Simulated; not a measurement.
Single-point calculation, with input and output: Al$_{4}$As$_{3}$N

System: Al$_{4}$As$_{3}$N (I-42m, 8 atoms in the cell).
Method: DFT, r2SCAN, plane waves, PAW.

The structure was built on a prototype by a generator; it need not be a known phase. The run did not end well. The geometry comes from this level: r2SCAN. Figures and captions count atoms from 1; the log counts them from 0 in places.

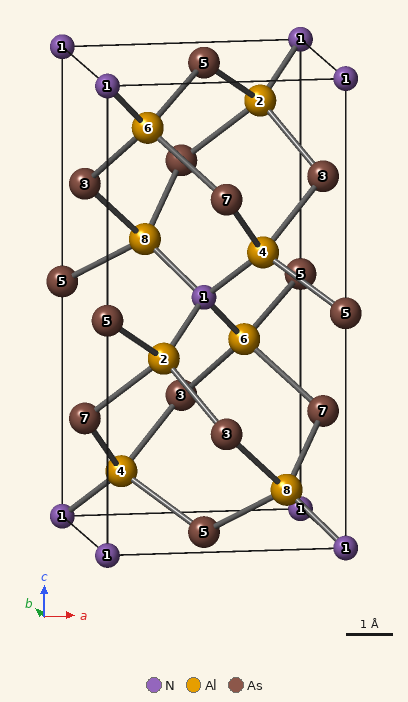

**Figure 1.** The structure as given in the input (ball-and-stick view of the cell 2 times as large as that of the calculation, set on its symmetry axes, seen slightly off an axis; atoms are numbered from 1 in the order of the input). An atom can appear more than once, as a periodic image. Near neighbours in the periodic cell (some may lie outside the picture): N has 4 Al at 1.96 Å; Al has 3 As at 2.42 to 2.49 Å and 1 N at 1.96 Å; As has 4 Al at 2.42 to 2.49 Å.

**Outcome**

- outcome: stopped at the time limit
- space group (tolerance 0.01 Å): I-42m (121)
- hardware: 4 threads of Arm Neoverse V2, 24 GiB of memory available, shared host
- wall time: 4.6 min (CPU time 18 min)
- peak memory: 4.7 GiB

**What went wrong**

The run was cut off by its time limit, so the output is incomplete.

**Input**
```yaml
crystal:
  lattice:
    - [-2.6785598434, 2.6785598434, 5.2581134227]
    - [2.6785598434, -2.6785598434, 5.2581134227]
    - [2.6785598434, 2.6785598434, -5.2581134227]
  atoms:
    - { symbol: "N", position: [0.0, 0.0, 0.0] }
    - { symbol: Al, position: [0.6816473114, 0.6816473114, 0.583024438] }
    - { symbol: As, position: [0.25, 0.75, 0.5] }
    - { symbol: Al, position: [0.9013771266, 0.3183526886, 0.0] }
    - { symbol: As, position: [0.5, 0.5, 0.0] }
    - { symbol: Al, position: [0.0986228734, 0.0986228734, 0.416975562] }
    - { symbol: As, position: [0.75, 0.25, 0.5] }
    - { symbol: Al, position: [0.3183526886, 0.9013771266, 0.0] }
kpoints:
  mp_grid: { grid: [6, 6, 6] }
hamiltonian:
  xc: r2scan
scf:
  occupations: { method: fixed }
dielectric: {}
```

Launched with:
```bash
dft run input.yaml --threads 4 --pin off --max-ram 6451MiB --backend cpu --events-out ev --progress --plain --runs-dir out
```

**Log**
```
Engine: dft, aarch64-unknown-linux-gnu
Pseudopotentials: kind: paw
Pseudopotential: N, paw, valence charge 5, recommended cutoff 500 eV (meta_gga), N.paw
Pseudopotential: Al, paw, valence charge 3, recommended cutoff 500 eV (meta_gga), Al.paw
Pseudopotential: As, paw, valence charge 15, recommended cutoff 500 eV (meta_gga), As.paw
Functional definition: r2SCAN
  parameter k0 = 0.174
  parameter k1 = 0.065
  parameter a1 = 4.9479
  exchange = r2scan_x(k0 = k0, k1 = k1, a1 = a1)
  correlation = r2scan_c
Crystal: 8 atoms, lattice volume = 150.901 Å³
Basis set: ecut = 500 eV, 3827 PW (Γ), exchange–correlation on 192×192×192 points (64 copies of the dense FFT grid, shifted against one another)
Bands: 39, of which v1, the nominal top of the filled ones, is band 31 counted from 1 (30 counted from 0)
Symmetry: 8 space group operations
k-points: 112 of 216 (irreducible under 1 space group operation, time reversal used)
Non-local potential: N, projectors of the file, l = 0: 2, l = 1: 2, l = 2: 1
Non-local potential: Al, projectors of the file, l = 0: 2, l = 1: 2, l = 2: 1
Non-local potential: As, projectors of the file, l = 0: 2, l = 1: 2, l = 2: 3, l = 3: 1
PAW form: soft (Blöchl's): semilocal exchange-correlation on the pseudo side does not see the compensation charge
PAW frozen core: N, regenerated for the run's functional (the file was generated under x = pbe(κ = 0.804, μ = 0.2195149727645171), c = pbe(β = 0.06672455060314922))
PAW frozen core: Al, regenerated for the run's functional (the file was generated under x = pbe(κ = 0.804, μ = 0.2195149727645171), c = pbe(β = 0.06672455060314922))
PAW frozen core: As, regenerated for the run's functional (the file was generated under x = pbe(κ = 0.804, μ = 0.2195149727645171), c = pbe(β = 0.06672455060314922))
PAW one-centre angular grid: N, 302 points (default); XC on 160 Gauss nodes
PAW one-centre angular grid: Al, 302 points (default); XC on 160 Gauss nodes
PAW one-centre angular grid: As, 590 points (default); XC on 160 Gauss nodes
Initial density: superposition of atomic densities (neutral atoms: chi_scale 0, normalization atom), corrected by the library's trained network
Initial wavefunctions: pseudopotential atomic-orbital guess
Functional: x = r2scan, c = r2scan; τ floored in thin density (d = 2e-4 eV/Å³)
SCF iter   1: F=—  HF=-17145.767477 eV  |F-HF|=—  |Δ(HF+E_count)|=         —  Δρ=4.58e-3  dr2=6.00e-2  dr2_τ=1.37e-1  ethr=1.77e-3  ⟨swp⟩=4.9  Hψ=15730  notcnv=0  defer=656
preconditioner: auto → Resta (q_TF=auto, 2.352 Å⁻¹)  ε∞=4.0  [insulator: Δε(μ)=1.158 eV  Ē_g=9.908 eV  n_scr=34 (ndim 8)  ℏωp=17.1 eV  f_vac=0.000  ε∞_Penn≈4.0]
SCF iter   2: F=—  HF=-17145.892298 eV  |F-HF|=—  |Δ(HF+E_count)|=   1.25e-1  Δρ=2.98e-3  dr2=1.90e-2  dr2_τ=1.83e-4  ethr=9.68e-5  ⟨swp⟩=3.0  Hψ=9189  notcnv=0  defer=672
SCF iter   3: F=—  HF=-17145.889903 eV  |F-HF|=—  |Δ(HF+E_count)|=   2.40e-3  Δρ=1.36e-3  dr2=2.90e-3  dr2_τ=1.48e-4  ethr=3.07e-5  ⟨swp⟩=2.2  Hψ=6078  notcnv=0  defer=672
SCF iter   4: F=—  HF=-17145.889708 eV  |F-HF|=—  |Δ(HF+E_count)|=   1.95e-4  Δρ=3.93e-4  dr2=2.04e-4  dr2_τ=4.75e-5  ethr=4.68e-6  ⟨swp⟩=2.0  Hψ=5894  notcnv=0  defer=672
SCF iter   5: F=—  HF=-17145.889749 eV  |F-HF|=—  |Δ(HF+E_count)|=   4.17e-5  Δρ=1.72e-4  dr2=3.82e-5  dr2_τ=3.48e-6  ethr=3.28e-7  ⟨swp⟩=2.0  Hψ=5638  notcnv=0  defer=665
SCF iter   6: F=—  HF=-17145.889762 eV  |F-HF|=—  |Δ(HF+E_count)|=   1.27e-5  Δρ=4.06e-5  dr2=3.21e-6  dr2_τ=1.22e-7  ethr=6.16e-8  ⟨swp⟩=2.0  Hψ=5585  notcnv=0  defer=441
SCF iter   7: F=—  HF=-17145.889753 eV  |F-HF|=—  |Δ(HF+E_count)|=   8.74e-6  Δρ=5.98e-6  dr2=7.38e-8  dr2_τ=3.70e-9  ethr=5.17e-9  ⟨swp⟩=2.0  Hψ=5965  notcnv=0  defer=368
SCF iter   8: F=—  HF=-17145.889753 eV  |F-HF|=—  |Δ(HF+E_count)|=   2.90e-8  Δρ=2.16e-6  dr2=9.68e-9  dr2_τ=1.98e-10  ethr=1.19e-10  ⟨swp⟩=2.0  Hψ=7515  notcnv=0  defer=368
SCF iter   9: F=—  HF=-17145.889753 eV  |F-HF|=—  |Δ(HF+E_count)|=   6.53e-9  Δρ=6.62e-7  dr2=5.94e-10  dr2_τ=7.59e-12  ethr=1.56e-11  ⟨swp⟩=2.0  Hψ=7515  notcnv=0  defer=368
SCF iter  10: F=-17145.889753 eV  HF=-17145.889753 eV  |F-HF|=0.00e0  |Δ(HF+E_count)|=  4.44e-10  Δρ=9.80e-8  dr2=1.81e-11  dr2_τ=3.06e-13  ethr=1.00e-12  ⟨swp⟩=11.6  Hψ=19710  notcnv=0
SCF 1 converged in 10 iterations: F = -17145.889753 eV  dr2 = 1.81e-11
  greatest PAW one-centre occupation: 0.999 electrons in one spin orbital (limit 2), on the As atom at site 2 (counted from 0), in its partial waves of l = 2
NSCF: frozen V_eff on 4 k-points
DFPT response loops at Γ: preconditioner auto → Resta (q_TF=auto, 2.352 Å⁻¹)  ε∞=7.3 (no band partly filled); β = 1.00, the filter's whole step (`scf.mixing.beta` (0.50) is not read by the response loops at its default; to damp them type it under 1.00, their step now; it binds the ground state too); Broyden in place of MSR1
── the response to a field inside a basis, on 8×8×10 k-points: an SCF that follows is theirs, and a resumed run solves both again ──
Bands: 32, of which v1, the nominal top of the filled ones, is band 31 counted from 1 (30 counted from 0)
k-points: 180 of 640 (irreducible under 2 space group operations, time reversal used)
Initial density: handed on by an earlier stage of this run
Initial wavefunctions: pseudopotential atomic-orbital guess (no wavefunctions were taken with the density)
Eigensolver: Dense (180 Hₖ)
SCF iter   1: F=—  HF=-17145.740050 eV  |F-HF|=—  |Δ(HF+E_count)|=         —  Δρ=2.73e-4  dr2=4.83e-5  dr2_τ=6.60e-6  ethr=1.00e-1
preconditioner: auto → Resta (q_TF=auto, 2.352 Å⁻¹)  ε∞=5.6  [insulator: Δε(μ)=1.242 eV  Ē_g=7.960 eV  n_scr=34 (ndim 8)  ℏωp=17.1 eV  f_vac=0.000  ε∞_Penn≈5.6]
SCF iter   2: F=—  HF=-17145.740105 eV  |F-HF|=—  |Δ(HF+E_count)|=   5.55e-5  Δρ=1.59e-4  dr2=1.79e-5  dr2_τ=1.49e-6  ethr=7.79e-8
SCF iter   3: F=—  HF=-17145.740128 eV  |F-HF|=—  |Δ(HF+E_count)|=   2.31e-5  Δρ=3.22e-5  dr2=1.04e-6  dr2_τ=4.66e-8  ethr=2.89e-8
SCF iter   4: F=—  HF=-17145.740128 eV  |F-HF|=—  |Δ(HF+E_count)|=   6.69e-8  Δρ=8.52e-6  dr2=1.10e-7  dr2_τ=3.15e-9  ethr=1.68e-9
SCF iter   5: F=-17145.740128 eV  HF=-17145.740128 eV  |F-HF|=1.44e-9  |Δ(HF+E_count)|=   1.16e-7  Δρ=2.38e-6  dr2=8.98e-9  dr2_τ=9.88e-10  ethr=1.78e-10
SCF 1 converged in 5 iterations: F = -17145.740128 eV  dr2 = 8.98e-9
  greatest PAW one-centre occupation: 0.999 electrons in one spin orbital (limit 2), on the As atom at site 6 (counted from 0), in its partial waves of l = 2
DFPT response loops at Γ: preconditioner auto → Resta (q_TF=auto, 2.352 Å⁻¹)  ε∞=6.9 (no band partly filled); β = 1.00, the filter's whole step (`scf.mixing.beta` (0.50) is not read by the response loops at its default; to damp them type it under 1.00, their step now; it binds the ground state too); Broyden in place of MSR1
Step cancelled. What follows is not a result of the run: it is the report of the run's own solve, on kpoints, which converged after 10 SCF iterations.
Free energy (F): -17145.889753 eV
Harris-Foulkes:  -17145.889753 eV  (|F-HF|=0.00e0)
Internal energy: -17145.889753 eV  (E = F + TS)
E sigma→0 (E₀):  -17145.889753 eV
Fermi energy:    6.867684 eV
--- Per-component energies (eV) ---
  E_band       = -782.678727
  E_kinetic    = 539.606145
  E_local      = -6480.646735  (includes V_loc(G=0)·N_el)
  E_nonlocal   = -1927.106878
  E_hartree    = 3451.559076
  E_xc         = -432.521422
  E_vxc        = -466.239842  (∫ρ·V_xc dr)
  E_paw        = -7565.231514  (= ΣΔE_a)
  E_vpaw       = 625.582040  (= ΣTr[D̂ρ^β])
  E_aug_tail   = -0.000005  (compensation charges beyond the density's cutoff)
  E_vtau       = 23.008544  (kinetic-family band-sum trace: ∫τ·v_τ [+ j·A + Jᵃ·Aᵃ] dr)
  E_ewald      = -4726.906200
  E_core_change = -4.642220  (= ΣΔE_core)
  E_smearing   = -0.000000  (= −TS)
  E_closure    = -0.000000  (closes the sum)
  Σ components = -17145.889753   (vs F -17145.889753, Δ=0.00e0)
--- Band table (eV; the first three rows and the last of 112) ---
  k-point 0: bands = ["-27.8549", "-27.8387", "-27.8164", "-27.8164", "-27.7996", "-27.7982", "-27.7982", "-27.7973", "-27.7973", "-27.7897", "-27.7879", "-27.7816", "-27.7767", "-27.7679", "-27.7660", "-8.9533", "-5.0262", "-3.0317", "-2.8764", "0.9035", "1.3551", "1.3551", "3.0008", "3.0008", "3.3563", "3.7175", "4.5011", "4.5011", "6.7911", "6.7911", "6.8243", "8.0004", "9.7917", "9.9839", "11.4794", "12.0592", "12.9013", "12.9013", "13.0105"]
  k-point 1: bands = ["-27.8549", "-27.8387", "-27.8164", "-27.8164", "-27.7996", "-27.7982", "-27.7980", "-27.7975", "-27.7973", "-27.7895", "-27.7881", "-27.7809", "-27.7773", "-27.7677", "-27.7663", "-8.9298", "-4.8995", "-3.2673", "-2.9599", "0.9542", "1.0644", "1.5732", "2.5669", "3.4326", "3.5446", "3.9415", "4.3590", "5.0908", "5.3431", "6.7385", "6.8337", "8.8302", "10.4130", "10.9726", "11.3718", "11.6467", "12.4875", "12.8308", "13.1098"]
  k-point 2: bands = ["-27.8549", "-27.8387", "-27.8163", "-27.8163", "-27.7997", "-27.7981", "-27.7981", "-27.7975", "-27.7973", "-27.7891", "-27.7886", "-27.7796", "-27.7784", "-27.7672", "-27.7667", "-8.8880", "-4.5023", "-3.6551", "-3.2415", "0.5917", "0.8879", "1.5114", "2.5031", "3.4561", "3.8443", "3.9800", "4.5855", "5.4704", "6.0412", "6.4250", "6.8677", "9.6757", "10.2228", "11.3793", "11.6403", "12.0057", "12.4010", "12.4098", "13.5494"]
  k-point 111: bands = ["-27.8549", "-27.8387", "-27.8165", "-27.8165", "-27.7996", "-27.7980", "-27.7980", "-27.7974", "-27.7974", "-27.7897", "-27.7879", "-27.7816", "-27.7767", "-27.7679", "-27.7661", "-8.9102", "-4.7113", "-3.7861", "-3.1124", "0.9370", "0.9370", "2.2737", "3.2346", "3.5784", "3.5784", "4.8032", "5.4111", "5.4111", "5.5273", "6.1531", "6.1531", "8.4037", "8.8169", "10.0725", "10.3352", "10.3352", "10.6391", "11.3726", "11.7400"]
End of that report.
Error: SIGTERM received: cancelled by the caller after 0 completed visits to k-points in the stopped stage of the field's basis
```
